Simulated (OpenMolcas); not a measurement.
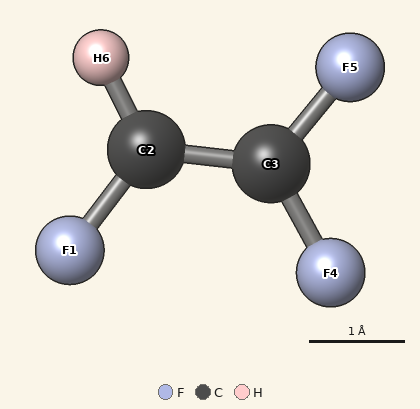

Figure 1. The structure (ball-and-stick view, seen on its broad side; atoms are numbered from 1 in the order of the input). Bond lengths as drawn: C–C 1.32 Å, C–F 1.31 to 1.33 Å and C–H 1.08 Å.

**Single-point calculation, with input and output: C$_{2}$HF$_{3}$ (part 1 of 2)**

C$_{2}$HF$_{3}$, SMILES FC=C(F)F, computed with RI-MP2/cc-pVTZ, RHF (OpenMolcas 26.06).

The geometry comes from this level: PBE0-D4/def2-TZVP.

The input:
```
>>> EXPORT MOLCAS_PRINT=2

&GATEWAY
  BasLib=$CurrDir
  Coord=input.xyz
  Basis=cc-pVTZ
  Group=NoSym
  RICD

&SEWARD

&SCF
  PrOrbitals=1 1

&MBPT2
  Frozen=5
```

File input.xyz:
```
6

F     -0.886000    -0.775600     1.311900
C     -0.353300     0.181600     0.553600
C      0.342700    -0.121300    -0.526600
F      0.577800    -1.334100    -0.955300
F      0.885500     0.787000    -1.303100
H     -0.524600     1.198400     0.873400
```

Machine: 1 thread of Arm Neoverse V1, 24 GiB of memory available, shared host.

Launch command:
```bash
export MOLCAS_MEM=1860
pymolcas job.inp > job.log
```

The program's output:
```
--- Start Module: gateway ---

                                              &GATEWAY

                       available to each process: 1.9 GB of memory, 1 thread

 Basis Set     1 Label: F.CC-PVTZ
 Basis set is read from library:.
 basistype.tbl is not found

 Basis Set     2 Label: C.CC-PVTZ
 Basis set is read from library:.
 basistype.tbl is not found

 Basis Set     3 Label: F.CC-PVTZ
 Basis set is read from library:.
 basistype.tbl is not found

 Basis Set     4 Label: H.CC-PVTZ
 Basis set is read from library:.
 basistype.tbl is not found

++    Symmetry information:
      ---------------------

                    Character Table for C1

                             E
                    a        1  x, y, xy, Rz, z, xz, Ry, yz, Rx, I
--

++    Basis set information:
      ----------------------

      Basis set label: F.CC-PVTZ.........

      Electronic valence basis set:
      ------------------
      Associated Effective Charge   9.000000 au
      Associated Actual Charge      9.000000 au
      Nuclear Model: Point charge

      Shell  nPrim  nBasis  Cartesian Spherical Contaminant
         s      10       4        X
         p       5       3        X
         d       2       2                 X
         f       1       1                 X

      Basis set label: C.CC-PVTZ.........

      Electronic valence basis set:
      ------------------
      Associated Effective Charge   6.000000 au
      Associated Actual Charge      6.000000 au
      Nuclear Model: Point charge

      Shell  nPrim  nBasis  Cartesian Spherical Contaminant
         s      10       4        X
         p       5       3        X
         d       2       2                 X
         f       1       1                 X

      Basis set label: F.CC-PVTZ.........

      Electronic valence basis set:
      ------------------
      Associated Effective Charge   9.000000 au
      Associated Actual Charge      9.000000 au
      Nuclear Model: Point charge

      Shell  nPrim  nBasis  Cartesian Spherical Contaminant
         s      10       4        X
         p       5       3        X
         d       2       2                 X
         f       1       1                 X

      Basis set label: H.CC-PVTZ.........

      Electronic valence basis set:
      ------------------
      Associated Effective Charge   1.000000 au
      Associated Actual Charge      1.000000 au
      Nuclear Model: Point charge

      Shell  nPrim  nBasis  Cartesian Spherical Contaminant
         s       5       3        X
         p       2       2        X
         d       1       1                 X
--

++    Molecular structure info:
      -------------------------

                    ************************************************
                    **** Cartesian Coordinates / bohr, angstrom ****
                    ************************************************

     Center  Label                x              y              z                     x              y              z
        1      F1              -1.674297      -1.465672       2.479132             -0.886000      -0.775600       1.311900
        2      C2              -0.667640       0.343174       1.046152             -0.353300       0.181600       0.553600
        3      C3               0.647609      -0.229224      -0.995130              0.342700      -0.121300      -0.526600
        4      F4               1.091884      -2.521084      -1.805255              0.577800      -1.334100      -0.955300
        5      F5               1.673352       1.487214      -2.462502              0.885500       0.787000      -1.303100
        6      H6              -0.991350       2.264648       1.650487             -0.524600       1.198400       0.873400

                    ***************************************
                    *    InterNuclear Distances / bohr    *
                    ***************************************

               1 F1            2 C2            3 C3            4 F4            5 F5            6 H6
    1 F1       0.000000
    2 C2       2.517680        0.000000
    3 C3       4.357814        2.494865        0.000000
    4 F4       5.207843        4.407995        2.471094        0.000000
    5 F5       6.659282        4.370324        2.480220        4.103234        0.000000
    6 H6       3.881797        2.040115        3.988091        6.259812        4.962028        0.000000

                    *******************************************
                    *    InterNuclear Distances / angstrom    *
                    *******************************************

               1 F1            2 C2            3 C3            4 F4            5 F5            6 H6
    1 F1       0.000000
    2 C2       1.332299        0.000000
    3 C3       2.306056        1.320226        0.000000
    4 F4       2.755872        2.332611        1.307647        0.000000
    5 F5       3.523940        2.312676        1.312476        2.171338        0.000000
    6 H6       2.054159        1.079582        2.110407        3.312550        2.625792        0.000000

                    **************************************
                    *    Valence Bond Angles / degree    *
                    **************************************
                          Atom centers                 Phi
                      1 F1       2 C2       3 C3       120.77
                      1 F1       2 C2       6 H6       116.40
                      3 C3       2 C2       6 H6       122.83
                      2 C2       3 C3       4 F4       125.16
                      2 C2       3 C3       5 F5       122.91
                      4 F4       3 C3       5 F5       111.93

           ***************************************************************
           *              Valence Dihedral Angles / degree               *
           ***************************************************************
                    Atom centers                       Phi1     Phi2     Theta
           1 F1       2 C2       3 C3       4 F4        120.77   125.16    -0.00
           1 F1       2 C2       3 C3       5 F5        120.77   122.91  -180.00
           4 F4       3 C3       2 C2       6 H6        125.16   122.83  -179.99
           5 F5       3 C3       2 C2       6 H6        122.91   122.83     0.01
--

            Nuclear Potential Energy            173.97393467 au

--- Stop Module: gateway /rc=_RC_ALL_IS_WELL_ ---

--- Start Module: seward ---

                                              &SEWARD

                       available to each process: 1.9 GB of memory, 1 thread

               SEWARD will generate:
                  Multipole Moment integrals up to order  2
                  Kinetic Energy integrals
                  Nuclear Attraction integrals (point charge)
                  One-Electron Hamiltonian integrals
                  Velocity integrals
                  Orbital angular momentum around (  0.2376  -0.5346  -0.3866 )
                  Velocity quadrupole around (  0.2376  -0.5346  -0.3866 )
                  RI decomposed two-electron repulsion integrals stored Cholesky style
                   - acCD auxiliary basis
                   - CD Threshold:   1.00E-04

                   Integrals are discarded if absolute value <: 1.00E-14
                   Integral cutoff threshold is set to       <: 1.00E-16

            Nuclear Potential Energy            173.97393467 au

      Basis set specifications :
      Symmetry species         a
      Basis functions          164

--- Stop Module: seward /rc=_RC_ALL_IS_WELL_ ---
--- Module seward spent 3 seconds ---

--- Start Module: scf ---

                                                &SCF

                       available to each process: 1.9 GB of memory, 1 thread

++    Input section:
      --------------

      Header of the integral files:

      Cartesian coordinates in angstrom:
      -----------------------------------------------------
      No.  Label        X            Y            Z
      -----------------------------------------------------
       1   F1        -0.88600000  -0.77560000   1.31190000
       2   C2        -0.35330000   0.18160000   0.55360000
       3   C3         0.34270000  -0.12130000  -0.52660000
       4   F4         0.57780000  -1.33410000  -0.95530000
       5   F5         0.88550000   0.78700000  -1.30310000
       6   H6        -0.52460000   1.19840000   0.87340000
      -----------------------------------------------------
      Nuclear repulsion energy =  173.97393467
--

++    Orbital specifications:
      -----------------------

      Symmetry species               1
                                     a
      Frozen orbitals                0
      Occupied orbitals             20
      Secondary orbitals           144
      Deleted orbitals               0
      Total number of orbitals     164
      Number of basis functions    164
--

      Molecular charge                           0.000

++    Optimization specifications:
      ----------------------------

      SCF Algorithm: LK-RI/DF
      LK screening threshold:                     4.50E-02
      Local-Exchange (LK) algorithm.
       - the density matrix is decomposed
      The actual AO density is used
      Number of density matrices in core                 5
      Maximum number of NDDO SCF iterations            400
      Maximum number of HF SCF iterations              400
      Threshold for SCF energy change             1.00E-09
      Threshold for density matrix                1.00E-04
      Threshold for Fock matrix                   1.50E-04
      Threshold for linear dependence             1.00E-09
      Threshold at which DIIS is turned on        1.50E-01
      Maximum depth in the DIIS procedure                5
      Maximum depth in the BFGS Hessian update          30
      Threshold at which QNR/C2DIIS is turned on  7.50E-02
      Threshold for Norm(delta) (QNR/C2DIIS)      1.00E-03
      All orbitals punched on: SCFORB
--

      Input vectors read from INPORB
      Orbital file label: *Guess orbitals

++ Convergence information
                                   SCF        iterations: Energy and convergence statistics

Iter     Tot. SCF        One-elec.       Two-elec.     Energy      Max Dij or  Max Fij      DNorm      TNorm      AccCon     Time
         Energy          Energy          Energy        Change      Delta Norm                                                in Sec.
   1  -374.128207124  -862.817451315   314.715309517   0.00E+00    1.89E-01*   1.17E-01*    9.36E+00   2.31E+02   None         1.
   2  -374.601368882  -865.604588629   317.029285072  -4.73E-01*   1.80E-01*   8.08E-02*    1.02E+01   2.33E+02   EDIIS        1.
   3  -374.678886183  -866.705325304   318.052504447  -7.75E-02*   4.03E-02*   4.10E-02*    9.97E+00   2.32E+02   EDIIS        1.
   4  -374.713707650  -865.315354869   316.627712545  -3.48E-02*   8.91E-03*   1.16E-02*    9.99E+00   2.32E+02   c2DIIS       1.
   5  -374.721769910  -865.928095037   317.232390453  -8.06E-03*   4.42E-03*   1.49E-03*    1.00E+01   2.32E+02   QNRc2DIIS    1.
   6  -374.721827118  -865.859763898   317.164002105  -5.72E-05*   2.63E-03*   6.33E-04*    1.00E+01   2.32E+02   QNRc2DIIS    1.
   7  -374.721836733  -865.880019999   317.184248592  -9.61E-06*   4.44E-04    1.36E-04     1.00E+01   2.32E+02   QNRc2DIIS    1.
   8  -374.721837285  -865.881257033   317.185485074  -5.51E-07*   1.50E-04    5.09E-05     1.00E+01   2.32E+02   QNRc2DIIS    1.
   9  -374.721837367  -865.880173369   317.184401328  -8.29E-08*   7.40E-05    1.87E-05     1.00E+01   2.32E+02   QNRc2DIIS    1.
  10  -374.721837374  -865.880372862   317.184600814  -7.06E-09*   1.28E-05    3.57E-06     1.00E+01   2.32E+02   QNRc2DIIS    1.
  11  -374.721837375  -865.880448421   317.184676372  -3.54E-10    5.61E-06    2.52E-06     1.00E+01   2.32E+02   QNRc2DIIS    1.

       Convergence after  11 Iterations
--
```

Run time: the OpenMolcas run behind this (6 atoms in its input) took 13 s (wall time) on one thread of Arm Neoverse V1. The machine was shared with other jobs, which can slow a run.
